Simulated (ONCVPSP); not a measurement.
**Pseudopotential generation for rubidium: ONCV, PBE**

Do these settings give a usable potential? It is generated, then checked for transferability, scattering, ghosts and hardness.

Method: ONCVPSP 4.0.1, PBE, scalar-relativistic.

## (1) Settings

The settings as typed:

```json
{"element": "rubidium (Rb, Z = 37)", "type": "optimised norm-conserving Vanderbilt (ONCV)", "frozen core": "[Ar] 3d10", "valence charge": "9", "reference configuration": "4s2 4p6 5s1", "partial waves": "4s+5s: rc 2.15 bohr, ncon 4, nbas 9, qcut 4.8 1/bohr, 2 projectors; 4p: rc 2.40 bohr, ncon 4, nbas 7, qcut 7.1 1/bohr, 2 projectors, debl 2.8 Ha; d scattering state at 0.28 Ha: rc 2.10 bohr, ncon 4, nbas 9, qcut 5.5 1/bohr, 1 projector", "local potential": "polynomial inside 1.75 bohr (lpopt 3, dvloc0 0 Ha)", "core correction": "Teter function, fcfact 2.75, rcfact 1.35"}
```

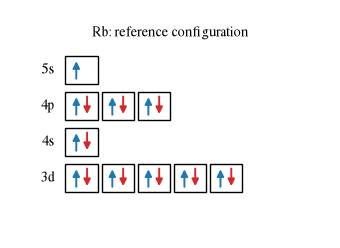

The outer shells as boxes. The arrows follow Hund's rule for the drawing; the calculation itself is spin-unpolarised.

An earlier all-electron run gives the scale for the radii.

All-electron outer shells of the reference configuration (PBE, scalar-relativistic, ld1.x):

| shell | level (eV) | outermost node (bohr) | outermost maximum (bohr) |
| --- | --- | --- | --- |
| 3d | -103.96 | – | 0.39 |
| 4s | -31.89 | 0.62 | 1.25 |
| 4p | -15.96 | 0.64 | 1.42 |
| 5s | -2.23 | 1.79 | 4.38 |
| 5p | -0.75 | 2.21 | 6.21 |

## (2) The generation run

Input file Rb.dat:

```
# ATOM AND REFERENCE CONFIGURATION
# atsym  z   nc   nv     iexc    psfile
  Rb 37.00    6    3        4      upf
#
#   n    l    f
    1    0    2.00
    2    0    2.00
    2    1    6.00
    3    0    2.00
    3    1    6.00
    3    2   10.00
    4    0    2.00
    4    1    6.00
    5    0    1.00
#
# PSEUDOPOTENTIAL AND OPTIMIZATION
# lmax
    2
#
#   l,   rc,      ep,       ncon, nbas, qcut
    0    2.15    0.00    4    9    4.80
    1    2.40    0.00    4    7    7.10
    2    2.10    0.28    4    9    5.50
#
# LOCAL POTENTIAL
# lloc, lpopt,  rc(5),   dvloc0
    4    3    1.75    0.00
#
# VANDERBILT-KLEINMAN-BYLANDER PROJECTORs
# l, nproj, debl
    0    2    2.70
    1    2    2.80
    2    1    1.00
#
# MODEL CORE CHARGE
# icmod, fcfact, rcfact
    3    2.75    1.35
#
# LOG DERIVATIVE ANALYSIS
# epsh1, epsh2, depsh
   -3.00    5.00    0.02
#
# OUTPUT GRID
# rlmax, drl
    6.00    0.01
#
# TEST CONFIGURATIONS
# ncnf
    4
# nvcnf
#   n    l    f
    3
    4    0    2.00
    4    1    6.00
    5    0    0.00
#
    3
    4    0    2.00
    4    1    6.00
    5    0    0.50
#
    4
    4    0    2.00
    4    1    6.00
    5    0    0.00
    5    1    1.00
#
    3
    4    0    2.00
    4    1    5.00
    5    0    1.00
#
```

Started as:

```bash
$ oncvpsp.x < Rb.dat > Rb.out
```

Output in Rb.out (without the consistency checks and plot data):

```text
ONCVPSP  (Optimized Norm-Conservinng Vanderbilt PSeudopotential)
scalar-relativistic version 4.0.1

#   n    l    f        energy (Ha)
    1    0    2.00    -5.5248264E+02
    2    0    2.00    -7.3801351E+01
    2    1    6.00    -6.5422763E+01
    3    0    2.00    -1.0951336E+01
    3    1    6.00    -8.2640281E+00
    3    2   10.00    -3.8205859E+00
    4    0    2.00    -1.1720689E+00
    4    1    6.00    -5.8667428E-01
    5    0    1.00    -8.2006474E-02

Reference configufation results
  iterations    26
  all-electron total energy (Ha)   -2.98119643D+03

Begin loop to  construct optimized pseudo wave functions
and semi-local pseudopoentials for all angular momenta

Calculating optimized projector #   1

 for l=   0

    Fraction of norm inside rc  0.902761
    Optimizing pswf for qcut=   4.81 a_B^-1,  ecut=  11.56 Ha
    Residual kinetic energy error=  3.29D-05 Ha

    Energy error per electron        Cutoff
         Ha          eV             Ha
         0.01000     0.27211        5.45
         0.00100     0.02721        8.47
         0.00010     0.00272       10.73
         0.00001     0.00027       30.57

Calculating optimized projector #   2

 for l=   0

    Fraction of norm inside rc  0.029626
    Optimizing pswf for qcut=   4.81 a_B^-1,  ecut=  11.56 Ha
    Residual kinetic energy error=  9.68D-06 Ha

    Energy error per electron        Cutoff
         Ha          eV             Ha
         0.01000     0.27211        1.67
         0.00100     0.02721        6.48
         0.00010     0.00272        9.39
         0.00001     0.00027       11.80

   Wellstate for l =  1  n =  7
     eigenvalue =   2.2133
     asymptotic potential =   2.7133
     half-point radius =  4.9093

Calculating optimized projector #   1

 for l=   1

    Fraction of norm inside rc  0.853376
    Optimizing pswf for qcut=   7.10 a_B^-1,  ecut=  25.23 Ha
    Residual kinetic energy error=  1.24D-08 Ha

    Energy error per electron        Cutoff
         Ha          eV             Ha
         0.01000     0.27211        4.81
         0.00100     0.02721        6.89
         0.00010     0.00272       13.77
         0.00001     0.00027       17.56

Calculating optimized projector #   2

 for l=   1

    Fraction of norm inside rc  0.152657
    Optimizing pswf for qcut=   7.10 a_B^-1,  ecut=  25.23 Ha
    Residual kinetic energy error=  3.68D-08 Ha

    Energy error per electron        Cutoff
         Ha          eV             Ha
         0.01000     0.27211        5.55
         0.00100     0.02721       11.76
         0.00010     0.00272       16.65
         0.00001     0.00027       19.68

   Wellstate for l =  2  n =  5
     eigenvalue =   0.2800
     asymptotic potential =   0.7800
     half-point radius =  8.8527

Calculating optimized projector #   1

 for l=   2

    Fraction of norm inside rc  0.167176
    Optimizing pswf for qcut=   5.50 a_B^-1,  ecut=  15.13 Ha
    Residual kinetic energy error=  2.71D-06 Ha

    Energy error per electron        Cutoff
         Ha          eV             Ha
         0.01000     0.27211        5.54
         0.00100     0.02721        8.72
         0.00010     0.00272       11.40
         0.00001     0.00027       13.79

Construct Vanderbilt / Kleinmman-Bylander projectors

B matrix Hermiticity error, ll=   0
   1   2    4.3489E-05

  Orthonormal projector coefficients  3.6899E+00  6.9895E-01

B matrix Hermiticity error, ll=   1
   1   2    1.5097E-04

  Orthonormal projector coefficients  2.1526E+00  3.6233E-01

Model core correction analysis
  based on d2Exc/dn_idn_j

d2excae - all-electron derivatives

   -3.124851D-02   -2.650549D-02   -1.579378D-03
   -2.650562D-02   -2.561991D-02   -2.719769D-03
   -1.578225D-03   -2.716011D-03   -3.305254D-02

d2excps - pseudofunction derivatives with no core correction

   -3.831708D-02   -2.890243D-02   -2.079806D-03
   -2.890320D-02   -2.726633D-02   -2.900664D-03
   -2.079106D-03   -2.896930D-03   -3.308518D-02

rms 2nd derivative error    2.681977E-03

rmatch, rhocmatch    0.9926    3.9426

Teter function model core charge with specified parameters

d2excps - pseudofunction derivatives with core correction

   -3.019764D-02   -2.570139D-02   -1.593638D-03
   -2.570138D-02   -2.556786D-02   -2.709359D-03
   -1.592484D-03   -2.705604D-03   -3.305625D-02

rms 2nd derivative error    5.165110E-04

Pseudoatom total energy  -24.430900

Diagnostic tests using Vanderbilt-Kleinman-Bylander pseudopotentials
  1 or more projectors used as specified by nproj input data

   l    rcore       rmatch      e in        delta e   norm test  slope test

   0   2.1603477   2.2259406  -1.1720689   0.0000001   1.0000769   1.0000764
   0   2.1603477   2.2259406  -0.0820065   0.0000007   1.0000209   1.0000179

   1   2.4059540   2.4790040  -0.5866743  -0.0000006   1.0000430   1.0000472
   1   2.4059540   2.4790040   2.2133257   0.0000216   1.0001162   1.0001162

   2   2.1092679   2.1733098   0.2800000   0.0000027   1.0000016   1.0000016

 Testing for bound ghosts
   n   l    E NL Schr. Eq   E Basis Diag.   E Cutoff

   1   0       -1.172069       -1.172067     74.99
   2   0       -0.082006       -0.009463     74.99

   2   1       -0.586675       -0.586652     38.56

 Testing for highly-localized positive-energy ghosts
       l    <radius>/rc     E Basis Diag.   E Cutoff

Test configuration 0

   n   l     f        eae           eps        diff
   1   0  2.0000 -552.48263653
   2   0  2.0000  -73.80135132
   2   1  6.0000  -65.42276314
   3   0  2.0000  -10.95133622
   3   1  6.0000   -8.26402806
   3   2 10.0000   -3.82058588
   4   0  2.0000   -1.17206890   -1.17206882    8.06D-08
   4   1  6.0000   -0.58667428   -0.58667487   -5.86D-07
   5   0  1.0000   -0.08200647   -0.08200581    6.62D-07

    Total energies and differences
      AE_ref= -2.98119643D+03  AE_tst= -2.98119643D+03  dif=  0.00D+00
      PS_ref= -2.44308999D+01  PS_tst= -2.44308999D+01  dif=  7.11D-15
      PSP excitation error= -7.11D-15

Test configuration 1

   n   l     f        eae           eps        diff
   1   0  2.0000 -552.69541296
   2   0  2.0000  -74.01395381
   2   1  6.0000  -65.63535569
   3   0  2.0000  -11.16379316
   3   1  6.0000   -8.47646182
   3   2 10.0000   -4.03298005
   4   0  2.0000   -1.38291274   -1.38313410   -2.21D-04
   4   1  6.0000   -0.79564317   -0.79566254   -1.94D-05

    Total energies and differences
      AE_ref= -2.98119643D+03  AE_tst= -2.98104379D+03  dif=  1.53D-01
      PS_ref= -2.44308999D+01  PS_tst= -2.42782502D+01  dif=  1.53D-01
      PSP excitation error= -1.05D-05

Test configuration 2

   n   l     f        eae           eps        diff
   1   0  2.0000 -552.58119750
   2   0  2.0000  -73.89984079
   2   1  6.0000  -65.52125044
   3   0  2.0000  -11.04976564
   3   1  6.0000   -8.36244902
   3   2 10.0000   -3.91899164
   4   0  2.0000   -1.26989415   -1.26997373   -7.96D-05
   4   1  6.0000   -0.68387366   -0.68387937   -5.71D-06
   5   0  0.5000   -0.15144507   -0.15144779   -2.73D-06

    Total energies and differences
      AE_ref= -2.98119643D+03  AE_tst= -2.98113843D+03  dif=  5.80D-02
      PS_ref= -2.44308999D+01  PS_tst= -2.43728950D+01  dif=  5.80D-02
      PSP excitation error= -2.84D-06

Test configuration 3

   n   l     f        eae           eps        diff
   1   0  2.0000 -552.53605803
   2   0  2.0000  -73.85480499
   2   1  6.0000  -65.47618022
   3   0  2.0000  -11.00483281
   3   1  6.0000   -8.31750768
   3   2 10.0000   -3.87404476
   4   0  2.0000   -1.22503475   -1.22519540   -1.61D-04
   4   1  6.0000   -0.63853642   -0.63853568    7.44D-07
   5   1  1.0000   -0.04943380   -0.04943499   -1.19D-06

    Total energies and differences
      AE_ref= -2.98119643D+03  AE_tst= -2.98114058D+03  dif=  5.59D-02
      PS_ref= -2.44308999D+01  PS_tst= -2.43750438D+01  dif=  5.59D-02
      PSP excitation error=  1.51D-06

Test configuration 4

   n   l     f        eae           eps        diff
   1   0  2.0000 -552.95709456
   2   0  2.0000  -74.26964827
   2   1  6.0000  -65.89190292
   3   0  2.0000  -11.41407606
   3   1  6.0000   -8.72663289
   3   2 10.0000   -4.28259674
   4   0  2.0000   -1.58551016   -1.58719229   -1.68D-03
   4   1  5.0000   -0.97796556   -0.97844102   -4.75D-04
   5   0  1.0000   -0.29663479   -0.29667125   -3.65D-05

    Total energies and differences
      AE_ref= -2.98119643D+03  AE_tst= -2.98041955D+03  dif=  7.77D-01
      PS_ref= -2.44308999D+01  PS_tst= -2.36536293D+01  dif=  7.77D-01
      PSP excitation error= -3.88D-04
```

It took 3.8 s on 1 thread of Intel Xeon Platinum 8488C, shared host.

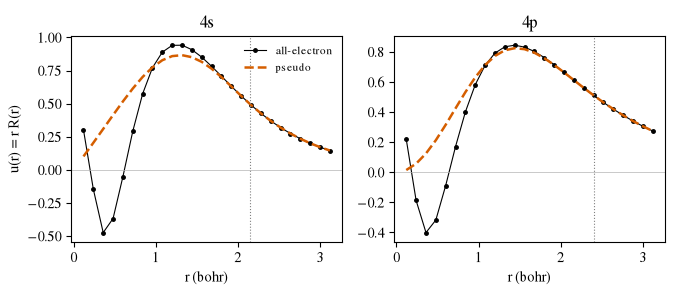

All-electron and pseudo partial waves (4s, 4p), with the matching radii dotted. The curves join 26 sampled radii, too few to resolve the innermost nodes.

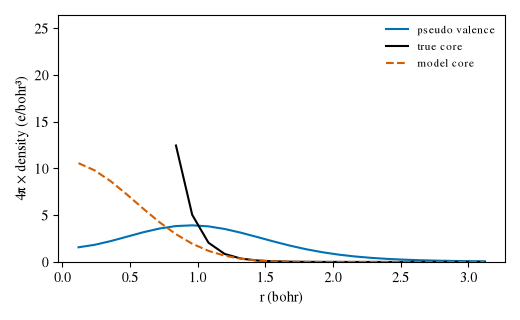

Valence density, true core and model core. The true core is left out near the nucleus, where the program caps it.

## (3) The configuration tests of the same run

Energies count from the reference configuration 4s2 4p6 5s1; the error is all-electron less pseudo.

```tsv
valence configuration	charge	ΔE all-electron (eV)	error AE − PS (meV)
4s2 4p6 5s0	+1	4.154	-0.3
4s2 4p6 5s0.5	+0.5	1.578	-0.1
4s2 4p6 5s0 5p1	0	1.520	0.0
4s2 4p5 5s1	+1	21.140	-11
```

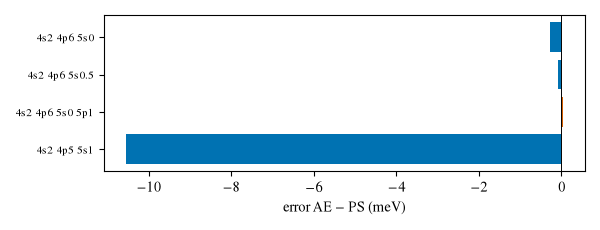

Error of the potential in each test configuration.

## (4) Does it scatter like the atom?

Taken from the files of the generation run. The phase is arctan(r·R′/R) of the radial function R, unwrapped, with energies in Ha. A pole is an energy at which the radial function vanishes at the test radius. The pseudo phase is shifted by a multiple of π to meet the all-electron one at the reference energy. Levels narrower than the energy grid can be missing from the poles. The last column is the largest difference on the grid between −0.5 and +0.5 Ha.

| channel | radius (bohr) | reference (Ha) | poles AE | poles PS | window around the reference with phases within 0.05 rad (Ha) | largest difference near zero (rad) |
| --- | --- | --- | --- | --- | --- | --- |
| s | 2.19 | -0.08 | -0.81, 4.32 | -0.81, 4.02 | below 4.6 | 0.000 |
| p | 2.43 | -0.59 | -0.25, 3.68 | -0.25, 3.67 | the whole range | 0.000 |
| d | 2.13 | 0.28 | 1.46 | 1.45 | below 3.0 | 0.002 |

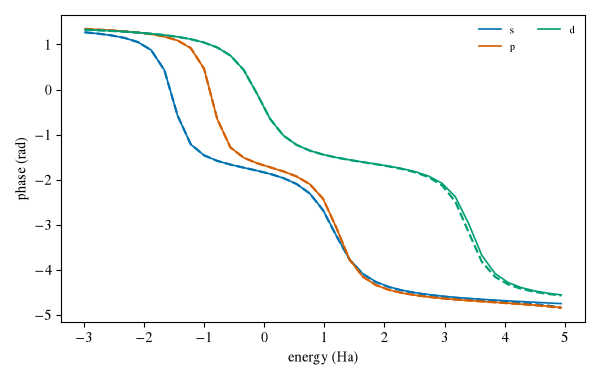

All-electron (solid) and pseudo (dashed) phases against energy.

## (5) Plane-wave cutoff and ghosts

Read off the output, the cutoffs (Ha) at which the residual kinetic energy of the hardest occupied pseudo-wave falls to 1 and 0.1 mHa per electron: 8.5 Ha and 14 Ha.

The program's own ghost test: no bound ghost flagged; no localised positive-energy state flagged.

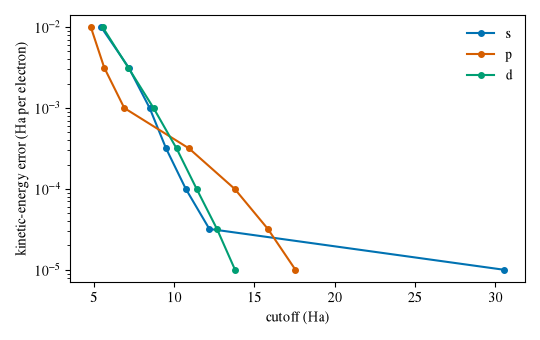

Convergence profile of the first projector's wave in each channel.

## (6) What came out

| quantity | value |
| --- | --- |
| cutoffs for 1 and 0.1 mHa per electron, occupied waves | 8.5 Ha and 14 Ha |
| bound ghosts | none found |
| GHOST(+) flags | none at low energy |
| largest test error (AE − PS) | -11 meV, for 4s2 4p5 5s1 |
| largest phase difference near zero energy, channels read | 0.002 rad |
| rms error of d²Exc/dn², without and with the model core | 2.68 and 0.52 mHa |

By total energies transferability is good: the largest error is 11 meV on 21.1 eV, for 4s2 4p5 5s1. The potential is soft on the atom at that tolerance: the looser tolerance needs 8.5 Ha. At the looser tolerance the 4s wave is the slowest; 4p needs 7 Ha. No bound ghost shows below the valence levels. Near zero energy the phases of the channels with partial waves agree within 0.002 rad. These are tests on the free atom; a crystal test is still owed.
